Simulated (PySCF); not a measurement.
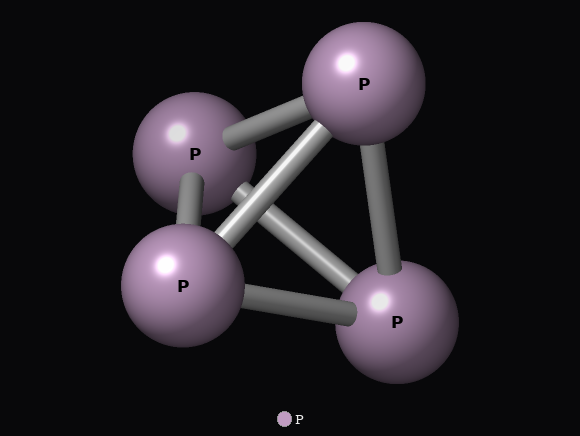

The geometry was computed by an optimisation with PBE0-D3(BJ)/def2-SVP. No frequency run is at hand to confirm it as a minimum. Level of theory: PBE0/def2-TZVP, gas phase (PySCF 2.14.0). Excitations: vertical, linear response.

Predict the main results.

The species is P4 (`p12p3p1p23`).
- HOMO energy (Kohn–Sham orbital): −7.59 eV
- LUMO energy (Kohn–Sham orbital): −0.79 eV
- HOMO–LUMO gap: 6.80 eV
- mean static polarisability: 85.4 bohr³
- lowest vertical singlet excitation: 5.22 eV
- its oscillator strength: 0.000
- brightest of the 10 lowest singlets: 5.87 eV
- its oscillator strength: 0.02

Cost: the TDDFT PBE0/def2-TZVP run behind this (4 atoms in its input) took 5 s of wall time on one thread of Intel Xeon 6975P-C, with a peak memory of 0.6 GiB. The host was shared, so the time is rough.
